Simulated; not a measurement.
# Ag wire along [110], 8 atoms a period: bands by functional and under strain, part 2 of 3

Wanted: the relaxed geometry and the bands of the Ag wire along [110], 8 atoms a period.

DFT PBE, plane waves, PAW; relaxation of a wire's period (the session's first sound run).

So far. Step 2 (Relaxing the period): The cell's length comes to 2.820 Å with spin left out.

## Step 3: Bands of the perfect wire

This step: DFT PBE, plane waves, PAW; channels and complex bands of a perfect wire.

At the relaxed period the Bloch states of the perfect wire are found at each energy: those that move forward count the open channels, and those that decay describe how a disturbance dies away inside the wire itself. An energy step of 0.035 eV is under the 0.039 eV that the program asks for its thermal average at 300 K.

input.yaml

```yaml
crystal:
  lattice:
    - [10.95, 0.0, 0.0]
    - [0.0, 12.669, 0.0]
    - [0.0, 0.0, 2.8200648883]
  atoms:
    - { symbol: Ag, position: [0.30308833, 0.717678168, 0.0] }
    - { symbol: Ag, position: [0.315114333, 0.5, 0.0] }
    - { symbol: Ag, position: [0.69691167, 0.717678168, 0.0] }
    - { symbol: Ag, position: [0.684885667, 0.5, 0.0] }
    - { symbol: Ag, position: [0.5, 0.376525804, 0.5] }
    - { symbol: Ag, position: [0.5, 0.623474196, 0.5] }
    - { symbol: Ag, position: [0.30308833, 0.282321832, 0.0] }
    - { symbol: Ag, position: [0.69691167, 0.282321832, 0.0] }
kpoints:
  mp_grid: { grid: [1, 1, 29] }
  band_path: { path: ["Γ", Z], npoints: 50 }
scf:
  occupations: { method: fermi_dirac, width: 0.05 }
hamiltonian:
  xc: pbe
output:
  transmission:
    e_range: [-2, 2]
    de: 0.035
    kmesh: [1, 1]
    reduced_basis: true
    leads: [[0, 0]]
  dos: { e_range: [-5, 4] }
  write_potential: true
  write_density: true
  volumetric_format: npy
  elf: true
```

Started as:

```console
$ dft run input.yaml --threads 8 --pin off --max-ram 16384MiB --backend cpu --events-out ev --progress --plain --runs-dir out
```

Numbers of over 12 decimals in the logs are rounded to 6 here.

Log:

```text
[...]
Crystal: 8 atoms, lattice volume = 391.215 Å³
Basis set: ecut = 420 eV, 7687 PW (Γ)
Bands: 92, of which v1, the nominal top of the filled ones, is band 76 counted from 1 (75 counted from 0)
Symmetry: 8 space group operations
[...]
k-points: 15 of 29
[...]
SCF iter   1: F=—  HF=-60720.100692 eV  |F-HF|=—  |Δ(HF+E_count)|=         —  Δρ=1.66e-3  dr2=4.58e-2  ethr=1.77e-3  ⟨swp⟩=6.5  Hψ=5362  notcnv=0  defer=16
[...]
SCF iter   8: F=-60720.101367 eV  HF=-60720.101367 eV  |F-HF|=7.03e-9  |Δ(HF+E_count)|=   2.00e-8  Δρ=1.48e-6  dr2=7.23e-9  ethr=6.58e-11  ⟨swp⟩=11.4  Hψ=4780  notcnv=0
SCF 1 converged in 8 iterations: F = -60720.101367 eV  dr2 = 7.23e-9
[...]
NSCF: frozen V_eff on 51 k-points
transmission: 4 of 24 steps passed
transmission: 8 of 24 steps passed
[...]
transmission: 24 of 24 steps passed
WARN: The output density's exchange-correlation potential varies sharply where the density is thin. Do not read a vacuum level from v_tot or v_xc, or from such a field of the output density. On a cell that repeats whose density bears no net charge and no dipole along the vacuum's axis use v_es (v_loc + v_h of the components); under efield.dipole_correction with no amplitude use v_es + v_field, which holds any externa [...]
SCF converged after 8 iterations
Free energy (F): -60720.101367 eV
[...]
Internal energy: -60720.078795 eV  (E = F + TS)
E sigma→0 (E₀):  -60720.090081 eV
Entropy (-TS):   -0.022571 eV (-2.821 meV/atom)
Fermi energy:    3.442835 eV
[...]
--- Band table (eV; the first three rows and the last of 15) ---
  k-point 0: bands = [... 72 lower, 0.4956, 0.5706, 0.6199, 1.1479, 2.2094, 3.0503, 3.6037, 3.8878, ... 12 higher]
  k-point 1: bands = [... 72 lower, 0.4818, 0.5548, 0.6262, 1.1990, 2.2400, 3.0826, 3.6290, 3.9174, ... 12 higher]
  k-point 2: bands = [... 72 lower, 0.4432, 0.5288, 0.6560, 1.3289, 2.3287, 3.1768, 3.7035, 4.0045, ... 12 higher]
  k-point 14: bands = [... 72 lower, 3.5609, 4.3283, 4.4107, 4.7489, 5.5663, 6.0295, 6.4258, 6.6113, ... 12 higher]
--- Transmission ---
  basis      : 1215 plane waves across, 4 finite elements along
  points     : 1, standing for a mesh of 1 x 1
  filling    : by the input's occupations and mesh, since the crystals that have channels conduct as metals do. If one of these is a semiconductor, that mesh has misplaced its level
  energies   : 115 from -2.000000 to 1.990000 eV about the Fermi level, 0.035000 eV apart; the leads are filled to 0.000000 eV, and channels, transmission and decay are at -0.005000 eV
  crystal 0  : Ag8, at the sites [0, 0], period 2.8201 Å: whole cells are its period
    offset         : up to 0.0000 Å between an atom of the period and one for which it stands
    filled         : 0.4 meV under the level at which it is neutral
    channels       : 6.000000e0 a spin
    conductance    : 3.3522e14 S/m² at 300 K; may be off by some 0.0 % by where its bands' edges are placed, 0.0 % from the distance to neutral
```

Elapsed: 3.9 min, on 8 threads of Arm Neoverse V2, shared host; peak memory 4.3 GiB.

Reading the cycles: dr2 is the Hartree energy of the density residual (eV), the measure of convergence; HF is the Harris–Foulkes estimate of the energy, which meets the free energy F at convergence.

Numbers from this step:

```yaml
energy_at_zero_smearing: -60720.0901 eV
channels_at_the_energy_nearest_the_fermi_level_one_spin: 6
conductance_of_the_lead_as_this_run_defines_it: 6.002 G₀
band_gap: 0 eV
```

Table of open channels of the lead, one spin by energy, zero at the Fermi level:

```
energy (eV)  open channels of the lead, one spin
    -2.0000                                    4
    -1.7550                                    4
    -1.5100                                    4
    -1.2650                                    4
    -0.9850                                    5
    -0.7400                                    5
    -0.4950                                    5
    -0.2500                                    6
    -0.0050                                    6
     0.2400                                    7
     0.4850                                    7
     0.7650                                    8
     1.0100                                    8
     1.2550                                    7
     1.5000                                    7
     1.7450                                    8
```

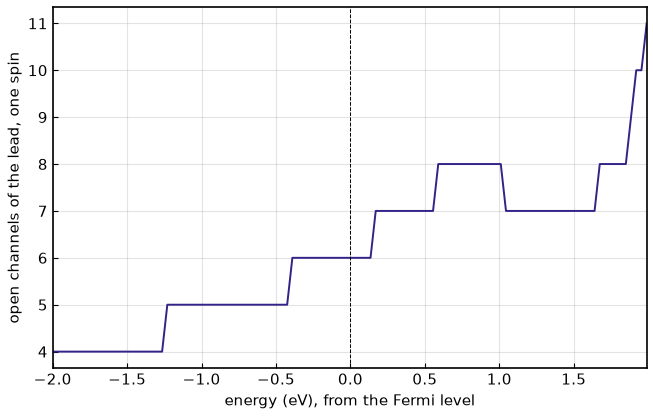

Open channels of the lead, one spin, plotted against energy.

The slowest values at each energy, most degenerate partners merged, listed up to 1.5 1/Å. The Im kz of the slowest decaying states by energy, zero at the Fermi level:

```csv
energy (eV),decay 1 (Å⁻¹),decay 2 (Å⁻¹),decay 3 (Å⁻¹),decay 4 (Å⁻¹)
-2.0000,0.313,0.315,0.335,0.394
-1.7550,0.281,0.376,0.392,0.395
-1.5100,0.217,0.377,0.423,0.428
-1.2650,0.0771,0.350,0.425,0.450
-0.9850,0.303,0.415,0.439,0.475
-0.7400,0.241,0.393,0.418,0.465
-0.4950,0.135,0.354,0.388,0.452
-0.2500,0.292,0.345,0.436,0.453
-0.0050,0.192,0.286,0.416,0.437
0.2400,0.198,0.392,0.418,0.418
0.4850,0.00563,0.363,0.386,0.396
0.7650,0.323,0.341,0.365,0.389
1.0100,0.280,0.289,0.332,0.351
1.2550,0.0658,0.220,0.223,0.292
1.5000,0.0879,0.103,0.139,0.241
1.7450,0.0169,0.0989,0.151,0.169
```

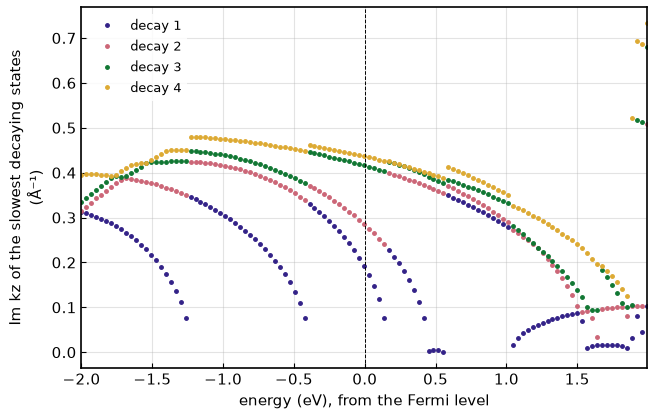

Im kz of the slowest decaying states against energy.

Electronic bands along the path, in eV, zero at the Fermi level:

```csv
point,band 73,band 74,band 75,band 76,band 77,band 78,band 79,band 80
Γ,-2.95,-2.87,-2.82,-2.29,-1.23,-0.39,0.16,0.44
Z,0.44,0.56,1.03,1.55,1.88,2.70,3.05,3.10
```

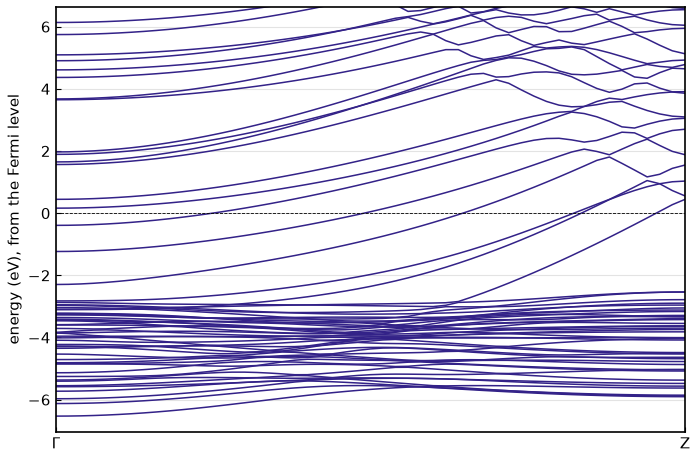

Electronic bands along the path.

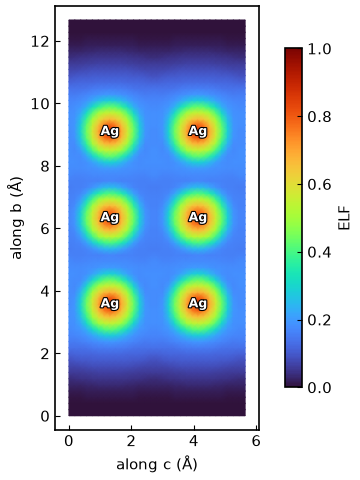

ELF in the cb plane at fractional x = 0.303, with atoms of Ag within 0.2 Å of it. It is the smooth field of the valence electrons, not physical close to the nuclei. The map starts off the cell's origin, so that atoms lie inside it.

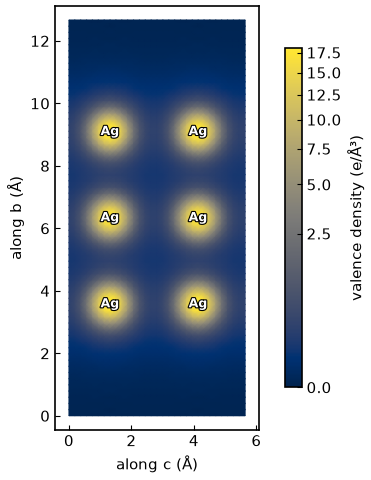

Valence density in the cb plane at fractional x = 0.303, with atoms of Ag within 0.2 Å of it. It is the smooth field of the valence electrons, not physical close to the nuclei. The map starts off the cell's origin, so that atoms lie inside it. The colour scale is stretched toward low values.

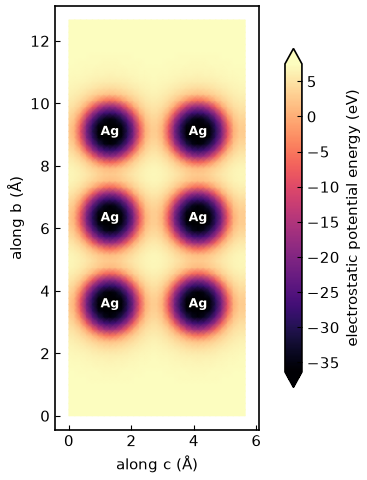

Electrostatic potential energy in the cb plane at fractional x = 0.303, with atoms of Ag within 0.2 Å of it. With pseudopotentials it is smooth inside the atoms' cores, unlike the true potential. The map starts off the cell's origin, so that atoms lie inside it.

By hand: the program gives 3.3522 × 10^14 S/m² over the cell's cross-section of 138.73 Å² = 1.387 × 10^-18 m², so one cell conducts 4.650 × 10^-4 S. Divided by G0 = 2e²/h = 7.748 × 10^-5 S this is 6.00 G0, a resistance of 2.15 kΩ.

At the computed energy nearest the Fermi level there are 6 channels a spin, and the thermal average gives 6.00 G₀.

## Step 4: Another level of theory, level LDA, cutoff 420 eV

This step: DFT LDA, plane waves, PAW; bands of a perfect wire at the PBE geometry.

The atoms stay at the PBE geometry and the functional changes. At fixed atoms LDA and the gradient-corrected functionals usually give like bands; this run checks that. Against the first PBE run of this kind, the mesh along the wire has 22 points against 29.

input.yaml, the sections that differ from step 3:

```yaml
kpoints:
  mp_grid: { grid: [1, 1, 22] }
  band_path: { path: ["Γ", Z], npoints: 50 }
hamiltonian:
  xc: lda
# crystal, scf: as in step 3
# output: removed
```

Log:

```text
[...]
Crystal: 8 atoms, lattice volume = 391.215 Å³
Basis set: ecut = 420 eV, 7687 PW (Γ)
Bands: 92, of which v1, the nominal top of the filled ones, is band 76 counted from 1 (75 counted from 0)
Symmetry: 8 space group operations
[...]
k-points: 12 of 22
[...]
SCF iter   1: F=—  HF=-59658.493019 eV  |F-HF|=—  |Δ(HF+E_count)|=         —  Δρ=8.17e-3  dr2=2.59e-1  ethr=1.77e-3  ⟨swp⟩=6.4  Hψ=4262  notcnv=0  defer=22
[...]
SCF iter   8: F=-59658.424048 eV  HF=-59658.424048 eV  |F-HF|=3.27e-8  |Δ(HF+E_count)|=   5.34e-8  Δρ=3.23e-6  dr2=5.75e-8  ethr=6.58e-11  ⟨swp⟩=11.7  Hψ=3923  notcnv=0
SCF 1 converged in 8 iterations: F = -59658.424048 eV  dr2 = 5.75e-8
[...]
SCF converged after 8 iterations
Free energy (F): -59658.424048 eV
[...]
Internal energy: -59658.400188 eV  (E = F + TS)
E sigma→0 (E₀):  -59658.412118 eV
Entropy (-TS):   -0.023859 eV (-2.982 meV/atom)
Fermi energy:    2.979620 eV
[...]
--- Band table (eV; the first three rows and the last of 12) ---
  k-point 0: bands = [... 72 lower, 0.1915, 0.2652, 0.3154, 0.7444, 1.8160, 2.6400, 3.1961, 3.4861, ... 12 higher]
  k-point 1: bands = [... 72 lower, 0.1672, 0.2387, 0.3186, 0.8336, 1.8692, 2.6962, 3.2398, 3.5376, ... 12 higher]
  k-point 2: bands = [... 72 lower, 0.1027, 0.2091, 0.3585, 1.0385, 2.0186, 2.8571, 3.3664, 3.6869, ... 12 higher]
  k-point 11: bands = [... 72 lower, 3.4879, 3.5967, 4.0585, 4.5658, 4.9015, 5.7236, 6.0677, 6.0896, ... 12 higher]
```

Elapsed: 10 s, on 8 threads; peak memory 1.8 GiB.

This step gave:

- energy at zero smearing: -59658.4121 eV

Electronic bands along the path, in eV, zero at the Fermi level:

| point | band 73 | band 74 | band 75 | band 76 | band 77 | band 78 | band 79 | band 80 |
| --- | --- | --- | --- | --- | --- | --- | --- | --- |
| Γ | -2.79 | -2.71 | -2.66 | -2.24 | -1.16 | -0.34 | 0.22 | 0.51 |
| Z | 0.51 | 0.62 | 1.08 | 1.59 | 1.92 | 2.74 | 3.09 | 3.11 |

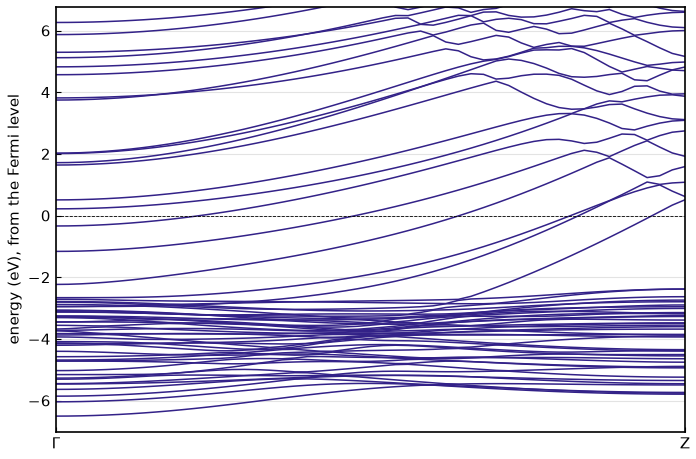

Electronic bands along the path.

Bands cross the Fermi level, as under PBE at the relaxed period.

## Step 5: Another level of theory, level PBEsol, cutoff 420 eV

This step: DFT PBEsol, plane waves, PAW; bands of a perfect wire at the PBE geometry.

The atoms stay at the PBE geometry and the functional changes. At fixed atoms LDA and the gradient-corrected functionals usually give like bands; this run checks that. Against the first PBE run of this kind, the mesh along the wire has 22 points against 29.

input.yaml: that of step 4 with these lines changed.

```diff
@@ -20,2 +20,2 @@
 hamiltonian:
-  xc: lda
+  xc: pbesol
```

Log:

```text
[...]
Crystal: 8 atoms, lattice volume = 391.215 Å³
Basis set: ecut = 420 eV, 7687 PW (Γ)
Bands: 92, of which v1, the nominal top of the filled ones, is band 76 counted from 1 (75 counted from 0)
Symmetry: 8 space group operations
[...]
k-points: 12 of 22
[...]
--- Band table (eV; the first three rows and the last of 12) ---
  k-point 0: bands = [... 72 lower, 0.4445, 0.5187, 0.5688, 1.0243, 2.1030, 2.9342, 3.5015, 3.7902, ... 12 higher]
  k-point 1: bands = [... 72 lower, 0.4203, 0.4917, 0.5752, 1.1141, 2.1564, 2.9904, 3.5454, 3.8417, ... 12 higher]
  k-point 2: bands = [... 72 lower, 0.3565, 0.4622, 0.6230, 1.3210, 2.3065, 3.1515, 3.6725, 3.9910, ... 12 higher]
  k-point 11: bands = [... 72 lower, 3.7647, 3.8723, 4.3179, 4.8535, 5.1792, 5.9892, 6.3470, 6.4191, ... 12 higher]
[key lines of the parts left out:]
SCF converged after 8 iterations
Free energy (F): -60172.237860 eV
Fermi energy:    3.269414 eV
```

Elapsed: 10 s, on 8 threads; peak memory 1.8 GiB.

Bands cross the Fermi level, as under PBE at the relaxed period.

## Step 6: Levels at the same atoms, level r2SCAN, cutoff 500 eV

This step: DFT r2SCAN, plane waves, PAW; bands of a perfect wire at the PBE geometry.

The atoms stay at the PBE geometry and the functional changes. r2SCAN also reads the kinetic-energy density; it often gives larger moments and wider gaps than PBE, at a higher cost. Against the first PBE run of this kind, the cutoff is 500 eV against 420 and the mesh along the wire has 22 points against 29.

input.yaml: that of step 5 with these lines changed.

```diff
@@ -20,2 +20,2 @@
 hamiltonian:
-  xc: pbesol
+  xc: r2scan
```

Log:

```text
[...]
Crystal: 8 atoms, lattice volume = 391.215 Å³
Basis set: ecut = 500 eV, 9931 PW (Γ), exchange–correlation on 320×384×96 points (64 copies of the dense FFT grid, shifted against one another)
Bands: 92, of which v1, the nominal top of the filled ones, is band 76 counted from 1 (75 counted from 0)
Symmetry: 8 space group operations
[...]
k-points: 12 of 22
[...]
--- Band table (eV; the first three rows and the last of 12) ---
  k-point 0: bands = [... 72 lower, 0.1866, 0.2698, 0.3196, 1.0817, 2.1948, 3.0457, 3.6645, 3.9509, ... 12 higher]
  k-point 1: bands = [... 72 lower, 0.1644, 0.2473, 0.3624, 1.1633, 2.2486, 3.1023, 3.7091, 4.0032, ... 12 higher]
  k-point 2: bands = [... 72 lower, 0.1736, 0.2189, 0.4814, 1.3672, 2.4021, 3.2656, 3.8391, 4.1554, ... 12 higher]
  k-point 11: bands = [... 72 lower, 3.9538, 4.0657, 4.6043, 5.1213, 5.4285, 6.2873, 6.6724, 6.6724, ... 12 higher]
[key lines of the parts left out:]
SCF converged after 8 iterations
Free energy (F): -60826.317635 eV
Fermi energy:    3.441788 eV
```

It took 17 s on 8 threads; peak memory 2.8 GiB; 2.3 min of CPU time.

Bands cross the Fermi level, as under PBE at the relaxed period.

## Step 7: Two-component spinors

This step: DFT PBE, plane waves, fully relativistic PAW; bands of a perfect wire with spin-orbit coupling.

Spin-orbit coupling mixes the spins and splits bands that cross or touch without it, so it can open or close channels. Fully relativistic datasets take the place of the scalar ones. Against the first PBE run of this kind, the mesh along the wire has 18 points against 29.

input.yaml: that of step 6 with these lines changed.

```diff
@@ -15,3 +15,3 @@
 kpoints:
-  mp_grid: { grid: [1, 1, 22] }
+  mp_grid: { grid: [1, 1, 18] }
   band_path: { path: ["Γ", Z], npoints: 50 }
@@ -20,2 +20,6 @@
 hamiltonian:
-  xc: r2scan
+  xc: pbe
+  pseudopotentials: { kind: paw_fr }
+magnetization:
+  noncollinear: true
+  spin_orbit: true
```

Log:

```text
[...]
non-collinear run that drives no moment, with spin-orbit: no starting moment large enough to seed its density (crystal.atoms[].spin), no starting occupations that ask for one, no magnetisation constraint and no magnetic field, so the semilocal B_xc is pinned to zero
Crystal: 8 atoms, lattice volume = 391.215 Å³
Basis set: ecut = 420 eV, 7687 PW (Γ)
Bands: 184, of which v1, the nominal top of the filled ones, is band 152 counted from 1 (151 counted from 0)
Symmetry: 8 space group operations + 8 with time reversal
[...]
k-points: 10 of 18
Projection manifold: j_resolved (fully-relativistic pseudo-atomic orbitals)
[...]
SCF iter   1: F=—  HF=-60740.274862 eV  |F-HF|=—  |Δ(HF+E_count)|=         —  Δρ=3.09e-2  dr2=5.05e0  dr2_m=0.00e0 (ungated)  ethr=3.10e-3  |M|=0.00e0 ∫|m|=0.00e0 μB  |m|>n=0.0e0 m-floor=0.0e0 τ_xc=0.0e0  β_m=1.00  ⟨swp⟩=8.3  Hψ=4602  notcnv=0  defer=166
[...]
spin=Noncollinear: LDOS preconditioning applied to the charge; magnetization (m_x, m_y, m_z) channels mix plain (no charge-response kernel on spin).
SCF iter   2: F=—  HF=-60741.894411 eV  |F-HF|=—  |Δ(HF+E_count)|=    1.62e0  Δρ=5.02e-2  dr2=9.95e0  dr2_m=0.00e0 (ungated)  ethr=3.10e-3  |M|=0.00e0 ∫|m|=0.00e0 μB  |m|>n=0.0e0 m-floor=0.0e0 τ_xc=0.0e0  β_m=0.50  ⟨swp⟩=2.8  Hψ=1900  notcnv=0  defer=208
[...]
SCF iter   9: F=-60738.918568 eV  HF=-60738.918567 eV  |F-HF|=3.45e-8  |Δ(HF+E_count)|=   2.46e-7  Δρ=4.14e-6  dr2=9.09e-8  dr2_m=0.00e0 (ungated)  ethr=6.58e-11  |M|=0.00e0 ∫|m|=0.00e0 μB  |m|>n=0.0e0 m-floor=0.0e0 τ_xc=0.0e0  ⟨swp⟩=13.3  Hψ=4568  notcnv=0
SCF 1 converged in 9 iterations: F = -60738.918568 eV  dr2 = 9.09e-8
[...]
SCF converged after 9 iterations
Magnetization: |M| = 0.0000 μB,  M = (+0.0000, +0.0000, +0.0000) μB
Absolute magnetization: 0.0000 μB (∫|m|)
  site 0: m = (+0.0000, +0.0000, +0.0000) μB, |m| = 0.0000 μB  (R = 1.14 Å)
  site 1: m = (+0.0000, +0.0000, +0.0000) μB, |m| = 0.0000 μB  (R = 1.14 Å)
  site 2: m = (+0.0000, +0.0000, +0.0000) μB, |m| = 0.0000 μB  (R = 1.14 Å)
  site 3: m = (+0.0000, +0.0000, +0.0000) μB, |m| = 0.0000 μB  (R = 1.14 Å)
  site 4: m = (+0.0000, +0.0000, +0.0000) μB, |m| = 0.0000 μB  (R = 1.16 Å)
  site 5: m = (+0.0000, +0.0000, +0.0000) μB, |m| = 0.0000 μB  (R = 1.16 Å)
  site 6: m = (+0.0000, +0.0000, +0.0000) μB, |m| = 0.0000 μB  (R = 1.14 Å)
  site 7: m = (+0.0000, +0.0000, +0.0000) μB, |m| = 0.0000 μB  (R = 1.14 Å)
Free energy (F): -60738.918568 eV
[...]
Internal energy: -60738.906228 eV  (E = F + TS)
E sigma→0 (E₀):  -60738.912398 eV
Entropy (-TS):   -0.012340 eV (-1.542 meV/atom)
Fermi energy:    3.457403 eV
[...]
--- Band table (eV; the first three rows and the last of 10) ---
  k-point 0: bands = [... 148 lower, 0.7036, 0.7036, 1.1578, 1.1578, 2.2066, 2.2066, 3.0540, 3.0540, ... 28 higher]
  k-point 1: bands = [... 148 lower, 0.7101, 0.7101, 1.2779, 1.2779, 2.2849, 2.2849, 3.1369, 3.1369, ... 28 higher]
  k-point 2: bands = [... 148 lower, 0.7836, 0.7836, 1.5506, 1.5506, 2.5010, 2.5010, 3.3707, 3.3707, ... 28 higher]
  k-point 9: bands = [... 148 lower, 4.4604, 4.4604, 4.9738, 4.9738, 5.3031, 5.3031, 6.1139, 6.1139, ... 28 higher]
```

Wall time 3 min (8 threads); peak memory 7.8 GiB.

Numbers from this step:

* energy at zero smearing: -60738.9124 eV

The electronic bands at the labelled points (eV, zero at the Fermi level):

| point | band 145 | band 146 | band 147 | band 148 | band 153 | band 154 | band 155 | band 156 |
| --- | --- | --- | --- | --- | --- | --- | --- | --- |
| Γ | -2.90 | -2.90 | -2.85 | -2.85 | -1.25 | -1.25 | -0.40 | -0.40 |
| Z | 0.42 | 0.42 | 0.54 | 0.54 | 1.85 | 1.85 | 2.66 | 2.66 |

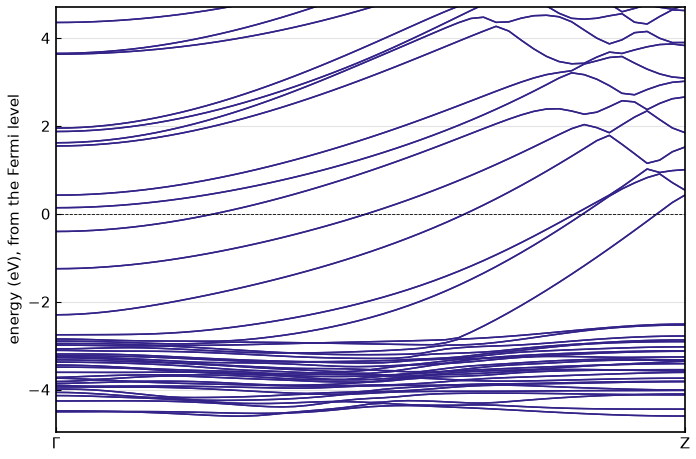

Electronic bands along the path.

Bands cross the Fermi level, as under PBE at the relaxed period, with no moment.

(Continued in part 3 of 3.)

[Logs are printed without paths, hosts, clocks, repeated set-up lines and the standing remarks that a program may print on its own settings, such as how far it seeks lower states.]

[Hosts, paths, dates, database ids (printed as entryN), source tags and the programs' standing remarks are cut or masked in the printed files.]
